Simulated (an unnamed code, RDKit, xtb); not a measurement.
# C4H7NOS: ranking a sample of isomers, part 2 of 2

A sample of isomers of C4H7NOS is drawn. Aim: find which of them has the lowest free energy at 298.15 K, then its properties. The sample is small against all isomers, and the most stable one of this formula need not be in it.

xtb, the unnamed code and PySCF; isolated molecules. Earlier steps stand in the parts before.

### Step 9. Last filter: a higher level

Single points at CCSD(T)/def2-SVP + MP2/def2-TZVPP - MP2/def2-SVP on the refined geometries decide the order.

c631b, CCSD(T)/def2-SVP:

input.yaml reads:

```yaml
basis:
  gaussian: {orbitals: def2-SVP}
crystal:
  periodic: [false, false, false]
  atoms:
    - symbol: C
      position_ang: [0.625861, 2.053468, 1.096507]
    - symbol: C
      position_ang: [0.631093, 1.294605, -0.217886]
    - symbol: C
      position_ang: [1.717272, 0.264864, -0.361694]
    - symbol: C
      position_ang: [0.934249, -0.381142, -2.670845]
    - symbol: N
      position_ang: [1.751910, -0.450092, -1.551711]
    - symbol: O
      position_ang: [-0.010809, 0.353848, -2.826186]
    - symbol: S
      position_ang: [2.855376, -0.069709, 0.780989]
    - symbol: H
      position_ang: [1.570370, 2.596198, 1.248303]
    - symbol: H
      position_ang: [-0.201357, 2.779094, 1.103696]
    - symbol: H
      position_ang: [0.502449, 1.371858, 1.950845]
    - symbol: H
      position_ang: [0.706976, 1.981118, -1.081039]
    - symbol: H
      position_ang: [-0.334649, 0.786947, -0.395781]
    - symbol: H
      position_ang: [2.509963, -1.131735, -1.587573]
    - symbol: H
      position_ang: [1.271645, -1.118562, -3.440548]
correlation: {method: ccsd_t, frozen_orbitals: {S: 5, O: 1, C: 1, H: 0, "N": 1}}
```

On the command line:

```
$ dft run input.yaml --threads 4 --pin off --max-ram 7830MiB --events-out events.jsonl --progress --plain --runs-dir runs
```

What it wrote, cut to the lines that bear on the results:

```text
Warning: RAYON_NUM_THREADS=4 ignored (pool sized by the plan → 4); use --threads N
Functional definition: HF
  name "HF"
[...]
1383 factors; integrals over basis functions are off by at most 1.1e-3 eV
[...]
mean field -18559.61378124 eV, -682.0532263026 hartree, gradient 2.1e-6 eV, S^2 0.000000; 0 other end points of the search recorded, 0 dependent functions left out
11 core orbitals not correlated: weight in the atoms' cores, before any rotation towards them, 1.000 or more for the frozen orbitals, at most 0.000 for the correlated occupied ones
reference -18559.61378124 eV, -682.0532263026 hartree; 20, 20 occupied and 106, 106 virtual orbitals, 1383 factors
second order -27.76895224 eV of doubles, -0.00000000 eV of singles
cycle   1  -28.21676283 eV  change   -4.5e-1 eV  update   1.5e-1
[...]
cycle  10  -29.24395973 eV  change   -2.9e-5 eV  update   4.3e-5
perturbative correction -1.07852164 eV, -0.0396349391 hartree
Total energy: -18589.93626260 eV, -683.1675569393 hartree
```

Run time: 26 s. Hardware: 4 threads of Arm Neoverse V1, shared host; peak memory 1.1 GiB.

### Step 10. c631b at MP2/def2-TZVPP

input.yaml reads:

```yaml
crystal:
  periodic: [false, false, false]
  atoms:
    - {symbol: C, position_ang: [0.625861, 2.053468, 1.096507]}
    - {symbol: C, position_ang: [0.631093, 1.294605, -0.217886]}
    - {symbol: C, position_ang: [1.717272, 0.264864, -0.361694]}
    - {symbol: C, position_ang: [0.934249, -0.381142, -2.670845]}
    - {symbol: "N", position_ang: [1.751910, -0.450092, -1.551711]}
    - {symbol: O, position_ang: [-0.010809, 0.353848, -2.826186]}
    - {symbol: S, position_ang: [2.855376, -0.069709, 0.780989]}
    - {symbol: H, position_ang: [1.570370, 2.596198, 1.248303]}
    - {symbol: H, position_ang: [-0.201357, 2.779094, 1.103696]}
    - {symbol: H, position_ang: [0.502449, 1.371858, 1.950845]}
    - {symbol: H, position_ang: [0.706976, 1.981118, -1.081039]}
    - {symbol: H, position_ang: [-0.334649, 0.786947, -0.395781]}
    - {symbol: H, position_ang: [2.509963, -1.131735, -1.587573]}
    - {symbol: H, position_ang: [1.271645, -1.118562, -3.440548]}
basis:
  gaussian:
    orbitals: def2-TZVPP
correlation:
  method: mp2
  frozen_orbitals: {S: 5, O: 1, C: 1, H: 0, "N": 1}
```

On the command line:

```
$ dft run input.yaml --threads 4 --pin off --max-ram 7830MiB --events-out events.jsonl --progress --plain --runs-dir runs
```

What it wrote:

```text
Warning: RAYON_NUM_THREADS=4 ignored (pool sized by the plan → 4); use --threads N
Functional definition: HF
  name "HF"
  exchange = exact_x
  correlation = 0
1949 factors; integrals over basis functions are off by at most 1.0e-3 eV
mean field evaluation 1: about -18566.3990 eV, gradient 4.7e1 eV
mean field evaluation 2: about -18566.7833 eV, gradient 4.7e1 eV
mean field evaluation 4: about -18572.0130 eV, gradient 6.9e0 eV
mean field evaluation 8: about -18572.1630 eV, gradient 5.7e-1 eV
mean field evaluation 16: about -18572.1655 eV, gradient 5.2e-6 eV
mean field -18572.16552039 eV, -682.5144942082 hartree, gradient 5.2e-6 eV, S^2 0.000000; 0 other end points of the search recorded, 0 dependent functions left out
11 core orbitals not correlated: weight in the atoms' cores, before any rotation towards them, 1.000 or more for the frozen orbitals, at most 0.000 for the correlated occupied ones
reference -18572.16552039 eV, -682.5144942082 hartree; 20, 20 occupied and 295, 295 virtual orbitals, 1949 factors
second order -34.52514440 eV of doubles, -0.00000000 eV of singles
Total energy: -18606.69066479 eV, -683.7832698631 hartree
```

Wall time 8.4 s (4 threads of Arm Neoverse V1, shared host); peak memory 1.1 GiB.

### Step 11. c592a at CCSD(T)/def2-SVP

input.yaml reads:

```yaml
crystal:
  periodic: [false, false, false]
  atoms:
    - {symbol: C, position_ang: [0.105119, -0.452889, -0.796544]}
    - {symbol: C, position_ang: [0.456994, -0.068527, 0.619370]}
    - {symbol: C, position_ang: [2.161110, 0.687537, 2.232518]}
    - {symbol: C, position_ang: [2.760259, 0.334652, -0.109032]}
    - {symbol: N, position_ang: [1.766929, 0.304594, 0.879153]}
    - {symbol: O, position_ang: [3.905913, 0.655893, 0.097589]}
    - {symbol: S, position_ang: [-0.680410, -0.093154, 1.812040]}
    - {symbol: H, position_ang: [0.691526, -1.319929, -1.143346]}
    - {symbol: H, position_ang: [0.283535, 0.375279, -1.502350]}
    - {symbol: H, position_ang: [-0.957626, -0.715075, -0.825964]}
    - {symbol: H, position_ang: [3.226026, 0.943108, 2.202699]}
    - {symbol: H, position_ang: [1.559170, 1.543703, 2.567816]}
    - {symbol: H, position_ang: [1.974982, -0.145365, 2.924990]}
    - {symbol: H, position_ang: [2.391570, 0.032239, -1.109425]}
basis:
  gaussian: {orbitals: def2-SVP}
correlation: {method: ccsd_t, frozen_orbitals: {S: 5, O: 1, C: 1, H: 0, "N": 1}}
```

On the command line:

```
$ dft run input.yaml --threads 4 --pin off --max-ram 7830MiB --events-out events.jsonl --progress --plain --runs-dir runs
```

What it wrote, cut to the lines that bear on the results:

```text
Warning: RAYON_NUM_THREADS=4 ignored (pool sized by the plan → 4); use --threads N
Functional definition: HF
  name "HF"
[...]
1381 factors; integrals over basis functions are off by at most 1.6e-3 eV
[...]
mean field -18559.36958561 eV, -682.0442522788 hartree, gradient 2.7e-6 eV, S^2 0.000000; 0 other end points of the search recorded, 0 dependent functions left out
11 core orbitals not correlated: weight in the atoms' cores, before any rotation towards them, 1.000 or more for the frozen orbitals, at most 0.000 for the correlated occupied ones
reference -18559.36958561 eV, -682.0442522788 hartree; 20, 20 occupied and 106, 106 virtual orbitals, 1381 factors
second order -27.85480874 eV of doubles, -0.00000000 eV of singles
cycle   1  -28.24199222 eV  change   -3.9e-1 eV  update   1.5e-1
[...]
cycle  11  -29.30051401 eV  change    4.1e-5 eV  update   2.5e-5
perturbative correction -1.09808291 eV, -0.0403538026 hartree
Total energy: -18589.76818254 eV, -683.1613801108 hartree
```

It took 26 s on 4 threads of Arm Neoverse V1, shared host; peak memory 1.1 GiB.

For c736a the log finds that unrestricted Hartree-Fock orbitals lie lower, a sign to watch the closed-shell reference there.

### Step 12. Putting it together

Energies in kcal/mol from c631b; G adds the thermal terms to the CCSD(T)/def2-SVP + MP2/def2-TZVPP - MP2/def2-SVP energy. The columns left of the relaxed level are at the tight-binding geometries.

| label | SMILES | spin | GFN2-xTB | HF/STO-3G | r2SCAN-D4/def2-SVP | r2SCAN-D4/def2-SVP, relaxed | HF/def2-SVP | MP2/def2-SVP | CCSD(T)/def2-SVP + MP2/def2-TZVPP - MP2/def2-SVP | G | share at equilibrium | T1 |
| --- | --- | --- | --- | --- | --- | --- | --- | --- | --- | --- | --- | --- |
| c631b | CCC(=S)NC=O | singlet | 0.0 | 0.0 | 0.0 | 0.0 | 0.0 | 0.0 | 0.0 | 0.0 | 92.4 % | 0.017 |
| c736a | C=C(SC)C(N)=O | singlet | 18.3 | 6.5 | 10.2 | 9.8 | 7.1 | 10.1 | 3.8 | 1.5 | 6.9 % | 0.015 |
| c592a | CC(=S)N(C)C=O | singlet | -3.3 | 1.0 | 4.2 | 4.0 | 5.6 | 3.7 | 3.0 | 2.9 | 0.7 % | 0.017 |
| c297a | NC(=O)[C@@H]1C[C@@H]1S | singlet | 8.7 | 6.6 | 11.0 | 11.1 | 11.5 | 10.3 | 10.0 | 9.1 | < 0.1 % | 0.013 |

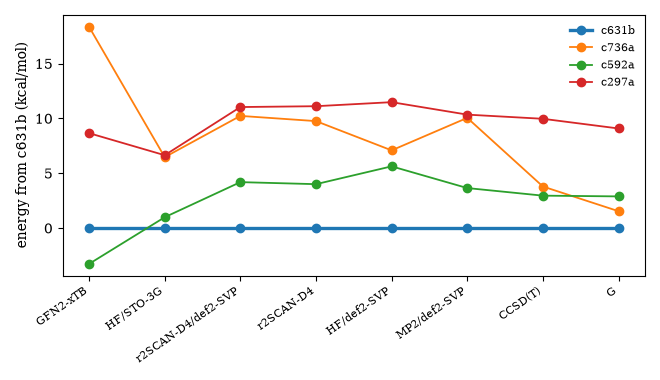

The finalists at each level, measured from c631b.

Lowest found: c631b, `CCC(=S)NC=O`, a singlet. Bond lengths: C1–C2 1.518 Å, C2–C3 1.504 Å, C3–N5 1.389 Å, C4–N5 1.388 Å, C4–O6 1.207 Å, C3–S7 1.647 Å, C1–H8 1.100 Å, C1–H9 1.100 Å, C1–H10 1.100 Å, C2–H11 1.105 Å, C2–H12 1.105 Å, N5–H13 1.020 Å, C4–H14 1.118 Å. Some angles: C1–C2–C3 115.3°, C2–C3–N5 116.9°, C2–C3–S7 124.9°, N5–C3–S7 118.2°, C3–N5–C4 130.6°, N5–C4–O6 126.5°, C1–C2–H11 111.5°, C1–C2–H12 111.5°, C3–C2–H11 107.5°, C3–C2–H12 107.5°.

```xyz
14

C     0.6259    2.0535    1.0965
C     0.6311    1.2946   -0.2179
C     1.7173    0.2649   -0.3617
C     0.9342   -0.3811   -2.6708
N     1.7519   -0.4501   -1.5517
O    -0.0108    0.3538   -2.8262
S     2.8554   -0.0697    0.7810
H     1.5704    2.5962    1.2483
H    -0.2014    2.7791    1.1037
H     0.5024    1.3719    1.9508
H     0.7070    1.9811   -1.0810
H    -0.3346    0.7869   -0.3958
H     2.5100   -1.1317   -1.5876
H     1.2716   -1.1186   -3.4405
```

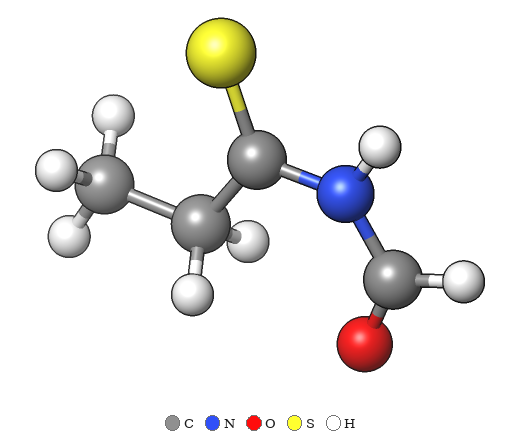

The lowest structure found, seen from a chosen angle (carbon grey, nitrogen blue, oxygen red, sulfur yellow, hydrogen white).

### Step 13. Results

What follows sums up all 2 parts.

```
                                 quantity                                                                     value
                   lowest structure found                                                      CCC(=S)NC=O, singlet
                            next finalist                          C=C(SC)C(N)=O, singlet, 1.5 kcal/mol higher in G
share at equilibrium, among the finalists                                                                    92.4 %
                                   funnel  45 starts, 44 minima at GFN2-xTB, 16 screening runs, 5 relaxed, 4 ranked
```

The lowest structure found is `CCC(=S)NC=O`. The margin, 1.5 kcal/mol, is modest. HF/STO-3G, r2SCAN-D4/def2-SVP, r2SCAN-D4/def2-SVP, relaxed, HF/def2-SVP and MP2/def2-SVP already put its bonding pattern lowest among the structures in one piece; GFN2-xTB favours the singlet CC(=S)N(C)C=O. 7 minima inside the window were never screened. The search is not exhaustive (a finite list of starts, one conformer a finalist), so a lower isomer can't be ruled out. Only 14 drawn patterns were tried, so whole families of isomers are missing, and the result ranks this sample alone. The lowest isomer need not be the one that is made and kept in a bottle, which depends on barriers.
